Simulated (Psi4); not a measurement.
# UHF/STO-3G run of SiCl3O (SMILES [O][Si](Cl)(Cl)Cl)

What is the vertical ionisation energy of SiCl3O at UHF/STO-3G? 

The calculation is run with Psi4 1.11.

4 further runs of the same task are left out: 4 that didn't finish. Runs told in other sessions of the task aren't counted.

**1. The system as given**

SiCl3O has 5 atoms, charge 0, and is taken as a doublet. As SMILES, `[O][Si](Cl)(Cl)Cl`. Geometry: relaxed at PBE0-D4/def2-TZVP.

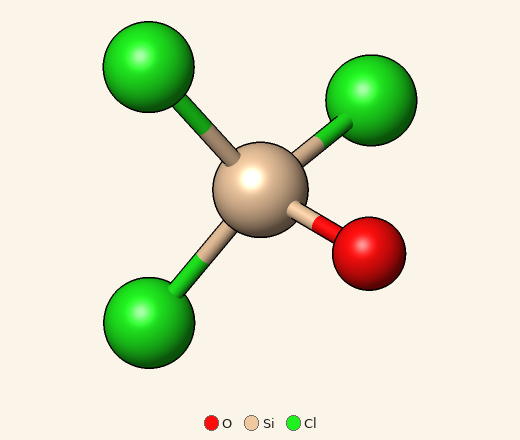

The structure, seen from a chosen angle (oxygen red, silicon light orange, chlorine green).

**2. Energy and gradient at UHF/STO-3G**

The input, input.inp:

```
memory 2200 MB

molecule {
  0 2
  O      0.815000    -1.070800     1.039300
  Si     0.038600    -0.018800     0.041000
  Cl    -1.536500     0.855600     0.950500
  Cl    -0.542800    -1.265500    -1.438700
  Cl     1.275600     1.425900    -0.633600
  symmetry c1
}

set basis STO-3G
set reference uhf
set puream true
set e_convergence 1e-09
set d_convergence 1e-08
set scf_type pk
set maxiter 100

E, wfn = gradient("scf", return_wfn=True)
oeprop(wfn, "QUADRUPOLE", "MULLIKEN_CHARGES", "LOWDIN_CHARGES")
```

The run is started by

```
psi4 -i input.inp -o input.out -n 1
```

input.out:

```text
[...]
  Running in c1 symmetry.
[...]
  Nuclear repulsion =  433.997072395605301
[...]
  Multiplicity = 2
[...]
  Nalpha       = 37
  Nbeta        = 36
[...]
    Number of basis functions: 41
[...]
   @UHF iter   1: -1723.16296139363612   -1.61174e+00   9.86968e-03 DIIS/ADIIS
[...]
   @UHF iter  19: -1723.33007992357966   -4.77485e-11   6.99508e-09 DIIS
[...]
   @S^2 Observed:                7.549832103E-01
[...]
  @UHF Final Energy: -1723.33007992357966
   => Energetics <=
    Nuclear Repulsion Energy =            433.9970723956053007
    One-Electron Energy =               -3253.2216815078622858
    Two-Electron Energy =                1095.8945291886773248
    Total Energy =                      -1723.3300799235796603
  UHF NO Occupations:
  HONO-2 :   35  A 1.9997256
  HONO-1 :   36  A 1.9980640
  HONO-0 :   37  A 1.0000000
  LUNO+0 :   38  A 0.0019360
  LUNO+1 :   39  A 0.0002744
[...]
  -Total Gradient:
     Atom            X                  Y                   Z
    ------   -----------------  -----------------  -----------------
       1       -0.023391224696     0.025255368154    -0.032431093846
       2        0.006096361113    -0.005699859787     0.008696381087
       3        0.024067842707    -0.012995729372    -0.013160878612
       4        0.011639430918     0.015080432477     0.026096404742
       5       -0.018412410054    -0.021640211510     0.010799186650
[...]
 Multipole Moments:
 ------------------------------------------------------------------------------------
     Multipole            Electronic (a.u.)      Nuclear  (a.u.)        Total (a.u.)
 ------------------------------------------------------------------------------------
 L = 1.  Multiply by 2.5417464519 to convert [e a0] to [Debye]
 Dipole X            :         -0.2819393            0.4849472            0.2030079
 Dipole Y            :          0.4578777           -0.6090961           -0.1512184
 Dipole Z            :         -0.3354331            0.6408376            0.3054045
 Magnitude           :                                                    0.3966751
 L = 2.  Multiply by 1.3450342976 to convert [e a0^2] to [Debye ang]
 Quadrupole XX       :       -318.4425188          276.9108220          -41.5316967
 Quadrupole XY       :        -50.5760503           50.0678312           -0.5082191
[...]
  Mulliken Charges: (a.u.)
   Center  Symbol    Alpha    Beta     Spin     Total
       1     O     4.64470  3.59403  1.05067 -0.23873
       2    SI     6.37181  6.45567 -0.08386  1.17252
       3    CL     8.65612  8.65554  0.00058 -0.31166
       4    CL     8.67123  8.63927  0.03196 -0.31049
       5    CL     8.65614  8.65549  0.00065 -0.31164
   Total alpha = 37.00000, Total beta = 36.00000, Total charge =  0.00000
  Lowdin Charges: (a.u.)
   Center  Symbol    Alpha    Beta     Spin     Total
       1     O     4.61626  3.57806  1.03820 -0.19432
[...]
```

It took 3.6 s on 1 thread of Intel Xeon Platinum 8259CL at 2.50GHz (Skylake/Cascade Lake), shared host; peak memory 0.18 GiB.

**3. The singlet cation: the energy at HF/STO-3G**

The input, run.py:

```python
import psi4

psi4.set_memory('2200 MB')
psi4.set_num_threads(1)
psi4.set_output_file('run.log', False)

geom = psi4.geometry("""
1 1
O      1.54012679    -2.02351873     1.96399236
Si     0.07294343    -0.03552685     0.07747877
Cl    -2.90356419     1.61684967     1.79618468
Cl    -1.02574334    -2.39144841    -2.71874898
Cl     2.41053464     2.69456048    -1.19733047
units au
symmetry c1
""")

options = {'basis': 'STO-3G', 'puream': True, 'e_convergence': 1e-09, 'd_convergence': 1e-08, 'scf_type': 'pk'}
psi4.set_options(options)

E = psi4.energy("hf")
print(f'total energy {E:.8f} hartree = {E * 27.211386:.5f} eV')
for k, v in sorted(psi4.core.scalar_variables().items()):
    print(f'{k:45s} {v:18.10f}')
```

The run is started by

```
python run.py
```

run.log:

```text
[...]
  Running in c1 symmetry.
[...]
  Nuclear repulsion =  433.997072803085757
[...]
  Multiplicity = 1
[...]
  Nalpha       = 36
  Nbeta        = 36
[...]
    Number of basis functions: 41
[...]
   @RHF iter   1: -1722.63046120979334   -1.07924e+00   1.10722e-02 DIIS/ADIIS
[...]
   @RHF iter  20: -1722.86776479330160   -9.68612e-11   3.53966e-09 DIIS
[...]
    Orbital Energies [Eh]
    ---------------------
    Doubly Occupied:
       1A   -104.016604     2A   -103.968027     3A   -103.967946
       4A    -68.514053     5A    -20.959092     6A    -10.694063
       7A    -10.648504     8A    -10.648342     9A     -8.138542
      10A     -8.131581    11A     -8.131187    12A     -8.092718
      13A     -8.092518    14A     -8.086079    15A     -8.085958
      16A     -8.085864    17A     -8.085728    18A     -6.481174
      19A     -4.507182    20A     -4.506405    21A     -4.505425
      22A     -1.736744    23A     -1.342288    24A     -1.287965
      25A     -1.268738    26A     -1.035480    27A     -0.973159
      28A     -0.840791    29A     -0.768000    30A     -0.741713
      31A     -0.694953    32A     -0.669846    33A     -0.669665
      34A     -0.651123    35A     -0.649835    36A     -0.638324
[...]
  @RHF Final Energy: -1722.86776479330160
   => Energetics <=
    Nuclear Repulsion Energy =            433.9970728030857572
    One-Electron Energy =               -3233.0984428065116845
    Two-Electron Energy =                1076.2336052101243240
    Total Energy =                      -1722.8677647933016033
[...]
 Multipole Moments:
 ------------------------------------------------------------------------------------
     Multipole            Electronic (a.u.)      Nuclear  (a.u.)        Total (a.u.)
 ------------------------------------------------------------------------------------
 L = 1.  Multiply by 2.5417464519 to convert [e a0] to [Debye]
 Dipole X            :          0.4576814            0.4849472            0.9426286
 Dipole Y            :         -0.7896625           -0.6090961           -1.3987586
 Dipole Z            :          0.5269689            0.6408376            1.1678065
 Magnitude           :                                                    2.0515473
[...]
```

The script printed:

```text
total energy -1722.86776479 hartree = -46881.61977 eV
CURRENT ENERGY                                  -1722.8677647933
CURRENT REFERENCE ENERGY                        -1722.8677647933
DD SOLVATION ENERGY                                 0.0000000000
HF KINETIC ENERGY                                1692.3172685317
HF POTENTIAL ENERGY                             -3415.1850333250
HF TOTAL ENERGY                                 -1722.8677647933
HF VIRIAL RATIO                                     2.0180524638
NUCLEAR REPULSION ENERGY                          433.9970728031
ONE-ELECTRON ENERGY                             -3233.0984428065
PCM POLARIZATION ENERGY                             0.0000000000
PE ENERGY                                           0.0000000000
SCF ITERATION ENERGY                            -1722.8677647933
SCF ITERATIONS                                     20.0000000000
SCF TOTAL ENERGY                                -1722.8677647933
TWO-ELECTRON ENERGY                              1076.2336052101
```

It took 2.6 s on 1 thread of Intel Xeon Platinum 8259CL at 2.50GHz (Skylake/Cascade Lake), shared host; peak memory 0.18 GiB.

**4. Results**

At UHF/STO-3G:

| quantity | value |
| --- | --- |
| doublet SiCl3O: total energy | -1723.33008 Eh |
| doublet SiCl3O: dipole moment | 1.01 D |
| doublet SiCl3O: HOMO energy (highest over α and β) | -11.48 eV |
| doublet SiCl3O: LUMO energy (lowest over α and β) | 5.39 eV |
| doublet SiCl3O: ⟨S²⟩ | 0.755 |
| doublet SiCl3O: largest force on an atom | 2.432 eV/Å |
| singlet cation: total energy | -1722.86776 Eh |
| singlet cation: HOMO energy | -17.37 eV |
| singlet cation: LUMO energy | -9.69 eV |
| singlet cation: HOMO–LUMO gap | 7.68 eV |
| vertical ionisation energy (to the singlet cation) | 12.580 eV |

The vertical ionisation energy comes to 12.58 eV (290 kcal/mol). The largest force (doublet SiCl3O) is 2.43 eV/Å: the shape isn't a stationary point for this species at this level. Only the singlet of the ionised species was computed; a triplet could lie lower. In a minimal basis such a difference can be off by several eV, whatever the method. Mulliken charges (doublet SiCl3O) run from -0.31 on Cl3 to +1.17 on Si2.
